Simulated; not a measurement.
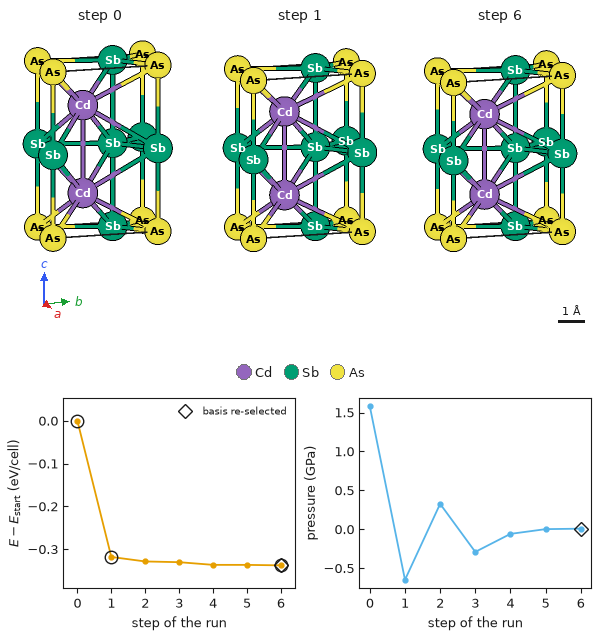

Frames of a relaxation of solid Cd2Sb3As (built on the Eu2Si3Au-187 type type), marked on the history of the run. The picture is a ball-and-stick view of the cell of the calculation, seen from a free direction.

Theory: DFT, r2SCAN+rVV10, plane waves, PAW.

Input file:
```yaml
crystal:
  lattice:
    - [5.0969732373, 3.2e-09, 0.0]
    - [-2.5484866215, 4.4141083043, 0.0]
    - [0.0, 0.0, 6.49332366]
  atoms:
    - { symbol: Cd, position: [0.6666666667, 0.3333333333, 0.2357096414] }
    - { symbol: Cd, position: [0.6666666667, 0.3333333333, 0.7642903586] }
    - { symbol: Sb, position: [0.0, 0.0, 0.5] }
    - { symbol: Sb, position: [0.3333333333, 0.6666666667, 0.0] }
    - { symbol: Sb, position: [0.3333333333, 0.6666666667, 0.5] }
    - { symbol: As, position: [0.0, 0.0, 0.0] }
kpoints:
  mp_grid: { grid: [6, 6, 4] }
hamiltonian:
  xc: r2scan
  dispersion: rvv10
scf:
  occupations: { method: fermi_dirac, width: 0.03 }
relax:
  f_tol: 0.01
  cell: {}
  max_steps: 120
output:
  write_density: true
  write_potential: true
  elf: true
  volumetric_format: npy
```

Command:
```bash
dft run input.yaml --threads 2 --pin off --max-ram 2211MiB --backend cpu --events-out ev --progress --plain --runs-dir out
```

Describe the path.

Answer. The energy falls by 0.338 eV per cell of the calculation in 5 accepted moves (6 points after the start). The largest force component goes from 0.058 to 0.0008 eV/Å. The pressure goes from 1.58 to 0.01 GPa. The SCF was repeated once at an unchanged geometry on a basis and grid sized afresh for the cell, which shifted the energy by 1.1 meV per cell of the calculation at most. The largest moves relative to the cell, 0.043 Å, are those of Cd1 and Cd2. Cd2 goes along −c. Sb and As stay in place. Cell: a = b 5.097 → 5.286 Å (+3.7 %), c 6.493 → 6.098 Å (−6.1 %). Volume +1.0 %. Among the contacts that change: Cd1–Cd2 3.432 → 3.137 Å, Sb4–Sb5 3.247 → 3.049 Å, Sb3–As6 3.247 → 3.049 Å, Sb4–As6 2.943 → 3.052 Å. The space group stays P-6m2 (No. 187). From step 0 to 1: volume +2.2 %, energy −0.318 eV per cell of the calculation. From step 1 to 6: Cd atoms move most (0.04 Å), volume −1.1 %, energy −19.6 meV per cell of the calculation.

Cost: the r2SCAN+rVV10 relaxation behind this (6 atoms in its input) needed 2.9 min (wall time) on 2 threads of Arm Neoverse V1, with a peak memory of 0.95 GiB. The host was shared, so the time is rough. The program was a development build.
